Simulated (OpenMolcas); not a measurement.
# [AlH3]− (SMILES [AlH3-]): a chain of runs

Wanted: the energy (ROHF/3-21G), then a single-point energy (CASSCF(3,3)/3-21G), then the energy (CASPT2(3,3)/3-21G), then a single-point energy (SC-NEVPT2(3,3)/3-21G), then the energy (MRCI(3,3)/3-21G) of [AlH3]−. 

The calculation is run with OpenMolcas 26.06.

1 further run of the same task is left out (set aside as unsound or not needed).

## 1. The system as given

The species is [AlH3]− (4 atoms), meant as a doublet with charge -1. As SMILES, `[AlH3-]`. The Al1–H3 distance was set to 2.528 Å, away from the relaxed value. At this shape a bond of the SMILES string is far longer than usual.

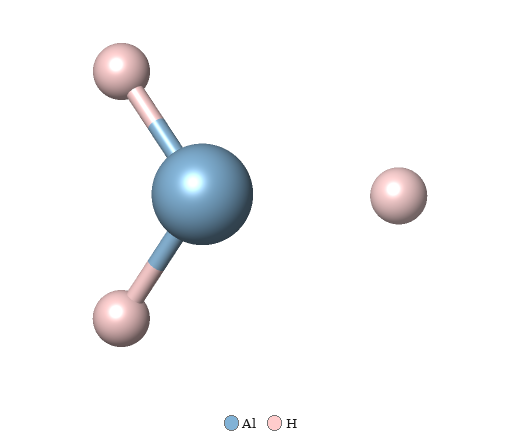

The structure, seen from a chosen angle (aluminium light blue, hydrogen pink).

## 2. The energy at ROHF/3-21G (run 1)

Contents of step1.inp:

```
&gateway
  baslib
  $CurrDir
  coord
  4
  angstrom
  Al       0.433478       1.024968      -0.486144
  H        1.066458       1.323688       1.045556
  H       -1.350110      -0.683860       0.050500
  H        1.633788       0.044058      -1.146574
  basis
  3-21G
  group
  NoSym

&seward

&scf
  uhf
  charge
  -1
  spin
  2
  scramble
  0.25
  prorbitals
  1 1

&rasscf
  fileorb
  $Project.UnaOrb
  spin
  2
  nactel
  1 0 0
  inactive
  8
  ras2
  1
  outorbitals
  Canonical
  orblisting
  Nothing
```

The basis set 3-21G is read from a file made from the Basis Set Exchange's data (not shown).

Started as:

```sh
$ export MOLCAS_MEM=1860
$ pymolcas step1.inp > step1.log
```

Standard output, cut to the lines that bear on the results:

```text
--- Start Module: gateway ---
[...]
--- Stop Module: gateway /rc=_RC_ALL_IS_WELL_ ---
[...]
      Basis functions           19
[...]
--- Start Module: scf ---
[...]
       Convergence after  20 Iterations
[...]
::    Total SCF energy                               -242.2146360519
[...]
      Total spin, S                                     0.5101804346
[...]
--- Stop Module: scf /rc=_RC_ALL_IS_WELL_ ---
--- Start Module: rasscf ---
[...]
      Number of active orbitals                  1
[...]
      Spin quantum number                      0.5
[...]
      Active orbitals                            1
[...]
      Number of CSFs                             1
[...]
      Number of root(s) required                 1
[...]
      Convergence after 12 iterations
[...]
      printout of CI-coefficients larger than  0.05 for root  1
      energy=    -242.214221
      conf/sym  1     Coeff  Weight
             1  u   1.00000 1.00000
      Natural orbitals and occupation numbers for root  1
      sym 1:   1.000000
      ************************************************************************************************************************
      *                                                    Final results                                                     *
[...]
::    RASSCF root number  1 Total energy:   -242.21422134
[...]
      Total electronic charge=   17.000000
      Total            charge=   -1.000000
[...]
      Dipole Moment (debye):
      Origin of the operator (angstrom)=    0.4351    0.9447   -0.4389
                   X=  1.7253E+00               Y=  3.6602E+00               Z= -1.6883E+00           Total=  4.3845E+00
      Center of Charge (angstrom)
[...]
--- Stop Module: rasscf /rc=_RC_ALL_IS_WELL_ ---
[...]
```

Run time: 2.6 s. Hardware: 1 thread of Arm Neoverse V1, shared host; peak memory 0.37 GiB.

## 3. The energy at CASSCF(3,3)/3-21G (run 2)

Contents of step2.inp:

```
* AlH3 CASSCF

&GATEWAY
  BasLib = $CurrDir
  Coord
  4
  angstrom
  Al       0.433478       1.024968      -0.486144
  H        1.066458       1.323688       1.045556
  H       -1.350110      -0.683860       0.050500
  H        1.633788       0.044058      -1.146574
  Basis = 3-21G
  Group = NoSym

&SEWARD

&RASSCF
  FileOrb = $CurrDir/step1.RasOrb
  Spin = 2
  Nactel = 3 0 0
  Inactive = 7
  Ras2 = 3
  OrbListing = Nothing
```

The basis set 3-21G is read from a file made from the Basis Set Exchange's data (not shown).

Started as:

```sh
$ export MOLCAS_MEM=1860
$ pymolcas step2.inp > step2.log
```

Standard output, cut to the lines that bear on the results:

```text
--- Start Module: gateway ---
[...]
--- Stop Module: gateway /rc=_RC_ALL_IS_WELL_ ---
--- Start Module: seward ---
[...]
      Basis functions           19
--- Stop Module: seward /rc=_RC_ALL_IS_WELL_ ---
--- Start Module: rasscf ---
[...]
      Number of active orbitals                  3
[...]
      Spin quantum number                      0.5
[...]
      Active orbitals                            3
[...]
      Number of CSFs                             8
[...]
      Number of root(s) required                 1
[...]
      Convergence after 12 iterations
[...]
      printout of CI-coefficients larger than  0.05 for root  1
      energy=    -242.238788
      conf/sym  111     Coeff  Weight
             1  2u0   0.97621 0.95299
             5  02u   0.08976 0.00806
             7  u02  -0.05473 0.00300
             8  0u2   0.18845 0.03551
      Natural orbitals and occupation numbers for root  1
      sym 1:   1.909704   1.004873   0.085423
      ************************************************************************************************************************
      *                                                    Final results                                                     *
[...]
::    RASSCF root number  1 Total energy:   -242.23878840
[...]
      Total electronic charge=   17.000000
      Total            charge=   -1.000000
[...]
      Dipole Moment (debye):
      Origin of the operator (angstrom)=    0.4351    0.9447   -0.4389
                   X=  8.2703E-01               Y=  2.7056E+00               Z= -1.3631E+00           Total=  3.1404E+00
      Center of Charge (angstrom)
[...]
--- Stop Module: rasscf /rc=_RC_ALL_IS_WELL_ ---
[...]
```

It took 1.8 s on 1 thread of Arm Neoverse V1, shared host; peak memory 0.37 GiB.

## 4. The energy at CASPT2(3,3)/3-21G (run 3)

Contents of step3.inp:

```
&GATEWAY
BasLib = $CurrDir
Coord
4
angstrom
Al       0.433478       1.024968      -0.486144
H        1.066458       1.323688       1.045556
H       -1.350110      -0.683860       0.050500
H        1.633788       0.044058      -1.146574
Basis = 3-21G
Group = NoSym
&SEWARD
&RASSCF
FileOrb = $CurrDir/step2.RasOrb
Spin = 2
Nactel = 3 0 0
Inactive = 7
Ras2 = 3
OrbListing = Nothing
&CASPT2
Imaginary = 0.1
Frozen = 5
```

The basis set 3-21G is read from a file made from the Basis Set Exchange's data (not shown).

Started as:

```sh
$ export MOLCAS_MEM=1860
$ pymolcas step3.inp > step3.log
```

Standard output, cut to the lines that bear on the results:

```text
--- Start Module: gateway ---
[...]
--- Stop Module: gateway /rc=_RC_ALL_IS_WELL_ ---
[...]
      Basis functions           19
[...]
--- Start Module: rasscf ---
[...]
      Number of active orbitals                  3
[...]
      Spin quantum number                      0.5
[...]
      Active orbitals                            3
[...]
      Number of CSFs                             8
[...]
      Number of root(s) required                 1
[...]
      Convergence after  4 iterations
[...]
      printout of CI-coefficients larger than  0.05 for root  1
      energy=    -242.238788
      conf/sym  111     Coeff  Weight
             1  2u0   0.97621 0.95299
             5  02u   0.08976 0.00806
             7  u02  -0.05473 0.00300
             8  0u2   0.18845 0.03551
      Natural orbitals and occupation numbers for root  1
      sym 1:   1.909705   1.004873   0.085423
      ************************************************************************************************************************
      *                                                    Final results                                                     *
[...]
::    RASSCF root number  1 Total energy:   -242.23878840
[...]
      Total electronic charge=   17.000000
      Total            charge=   -1.000000
[...]
      Dipole Moment (debye):
      Origin of the operator (angstrom)=    0.4351    0.9447   -0.4389
                   X=  8.2704E-01               Y=  2.7056E+00               Z= -1.3631E+00           Total=  3.1404E+00
      Center of Charge (angstrom)
[...]
--- Stop Module: rasscf /rc=_RC_ALL_IS_WELL_ ---
--- Start Module: caspt2 ---
[...]
 ###    WARNING: User changed nr of frozen orbitals.                         ###
 ###############################################################################
[...]
      E2 (Variational):          -0.0334228697
      Total energy:            -242.2722112688
[...]
      Reference weight:           0.98049
[...]
::    CASPT2 Root  1     Total energy:   -242.27221127
[...]
--- Stop Module: caspt2 /rc=_RC_ALL_IS_WELL_ ---
[...]
```

Wall time 1.8 s (1 thread of Arm Neoverse V1, shared host); peak memory 0.37 GiB.

## 5. A single-point energy at SC-NEVPT2(3,3)/3-21G (run 4)

Contents of step4.inp:

```
&GATEWAY
 BASLIB = $CurrDir
 COORD
 4
 angstrom
 Al       0.433478       1.024968      -0.486144
 H        1.066458       1.323688       1.045556
 H       -1.350110      -0.683860       0.050500
 H        1.633788       0.044058      -1.146574
 BASIS = 3-21G
 GROUP = NoSym

&SEWARD

&RASSCF
 FILEORB = $CurrDir/step2.RasOrb
 SPIN = 2
 NACTEL = 3 0 0
 INACTIVE = 7
 RAS2 = 3
 ORBLISTING = Nothing

&CASPT2
 SC-NEVPT2
 FROZEN = 5
```

The basis set 3-21G is read from a file made from the Basis Set Exchange's data (not shown).

Started as:

```sh
$ export MOLCAS_MEM=1860
$ pymolcas step4.inp > step4.log
```

Standard output, cut to the lines that bear on the results:

```text
--- Start Module: gateway ---
[...]
--- Stop Module: gateway /rc=_RC_ALL_IS_WELL_ ---
[...]
      Basis functions           19
[...]
--- Start Module: rasscf ---
[...]
      Number of active orbitals                  3
[...]
      Spin quantum number                      0.5
[...]
      Active orbitals                            3
[...]
      Number of CSFs                             8
[...]
      Number of root(s) required                 1
[...]
      Convergence after  4 iterations
[...]
      printout of CI-coefficients larger than  0.05 for root  1
      energy=    -242.238788
      conf/sym  111     Coeff  Weight
             1  2u0   0.97621 0.95299
             5  02u   0.08976 0.00806
             7  u02  -0.05473 0.00300
             8  0u2   0.18845 0.03551
      Natural orbitals and occupation numbers for root  1
      sym 1:   1.909705   1.004873   0.085423
      ************************************************************************************************************************
      *                                                    Final results                                                     *
[...]
::    RASSCF root number  1 Total energy:   -242.23878840
[...]
      Total electronic charge=   17.000000
      Total            charge=   -1.000000
[...]
      Dipole Moment (debye):
      Origin of the operator (angstrom)=    0.4351    0.9447   -0.4389
                   X=  8.2704E-01               Y=  2.7056E+00               Z= -1.3631E+00           Total=  3.1404E+00
      Center of Charge (angstrom)
[...]
--- Stop Module: rasscf /rc=_RC_ALL_IS_WELL_ ---
--- Start Module: caspt2 ---
[...]
 ###    WARNING: User changed nr of frozen orbitals.                         ###
 ###############################################################################
[...]
      E2 (Variational):          -0.0331992167
[...]
      E2 (Variational):          -0.0331353808
      Total energy:            -242.2719237798
[...]
      Reference weight:           0.98054
[...]
::    SC-NEVPT2 Root  1     Total energy:   -242.27192378
[...]
--- Stop Module: caspt2 /rc=_RC_ALL_IS_WELL_ ---
[...]
```

It took 1.8 s on 1 thread of Arm Neoverse V1, shared host; peak memory 0.37 GiB.

## 6. The energy at MRCI(3,3)/3-21G (run 5)

Contents of step5.input:

```
&GATEWAY
 BASLIB=$CurrDir
 COORD
 4
 angstrom
 Al       0.433478       1.024968      -0.486144
 H        1.066458       1.323688       1.045556
 H       -1.350110      -0.683860       0.050500
 H        1.633788       0.044058      -1.146574
 BASIS=3-21G
 GROUP=NoSym

&SEWARD

&RASSCF
 FILEORB=$CurrDir/step2.RasOrb
 SPIN=2
 NACTEL=3 0 0
 INACTIVE=7
 RAS2=3
 ORBLISTING=Nothing

&MOTRA
 LUMORB
 FROZEN=5

&GUGA
 ELECTRONS=7
 SPIN=2
 INACTIVE=2
 ACTIVE=3
 CIALL=1

&MRCI
 SDCI
```

The basis set 3-21G is read from a file made from the Basis Set Exchange's data (not shown).

Started as:

```sh
$ export MOLCAS_MEM=1860
$ pymolcas step5.input > step5.log
```

Standard output, cut to the lines that bear on the results:

```text
--- Start Module: gateway ---
[...]
--- Stop Module: gateway /rc=_RC_ALL_IS_WELL_ ---
[...]
      Basis functions           19
[...]
      Number of active orbitals                  3
[...]
      Spin quantum number                      0.5
[...]
      Active orbitals                            3
[...]
      Number of CSFs                             8
[...]
      Number of root(s) required                 1
[...]
      Convergence after  4 iterations
[...]
      printout of CI-coefficients larger than  0.05 for root  1
      energy=    -242.238788
      conf/sym  111     Coeff  Weight
             1  2u0   0.97621 0.95299
             5  02u   0.08976 0.00806
             7  u02  -0.05473 0.00300
             8  0u2   0.18845 0.03551
      Natural orbitals and occupation numbers for root  1
      sym 1:   1.909705   1.004873   0.085423
      ************************************************************************************************************************
      *                                                    Final results                                                     *
[...]
::    RASSCF root number  1 Total energy:   -242.23878840
[...]
      Dipole Moment (debye):
      Origin of the operator (angstrom)=    0.4351    0.9447   -0.4389
                   X=  8.2704E-01               Y=  2.7056E+00               Z= -1.3631E+00           Total=  3.1404E+00
      Center of Charge (angstrom)
[...]
      *** WARNING: Default frozen orbitals is overwritten by user input.
      *** Default values:   2
[...]
--- Start Module: guga ---
[...]
--- Stop Module: guga /rc=_RC_ALL_IS_WELL_ ---
--- Start Module: mrci ---
[...]
       (But an ACPF correction will be computed)
       USE THE DEFAULT ACPF G-VALUE GFAC=  0.28571428571428570
[...]
                      CI ENERGY:  -242.28638162
[...]
                ACPF CORRECTION:    -0.00155329
[...]
      Total electronic charge=   17.000000
      Total            charge=   -1.000000
[...]
     ACPF CORRECTION:     -0.00155329
[...]
  CI State   1     Total energy:   -242.28638162     QDav:     -0.00220337     QACPF:     -0.00155329
[...]
--- Stop Module: mrci /rc=_RC_ALL_IS_WELL_ ---
[...]
```

Run time: 2 s. Hardware: 1 thread of Arm Neoverse V1, shared host; peak memory 0.37 GiB.

## 7. Results

```
                                 quantity          value
          run 1, ROHF/3-21G: total energy  -242.21422 Eh
   run 2, CASSCF(3,3)/3-21G: total energy  -242.23879 Eh
   run 3, CASPT2(3,3)/3-21G: total energy  -242.27221 Eh
run 4, SC-NEVPT2(3,3)/3-21G: total energy  -242.27192 Eh
     run 5, MRCI(3,3)/3-21G: total energy  -242.28638 Eh
```

What this shows: Mulliken charges (run 3, CASPT2(3,3)/3-21G) of the CASSCF density run from -0.31 on H2 to -0.14 on Al1; they depend strongly on the basis. Mulliken charges (run 4, SC-NEVPT2(3,3)/3-21G) of the CASSCF density run from -0.31 on H2 to -0.14 on Al1; they depend strongly on the basis.
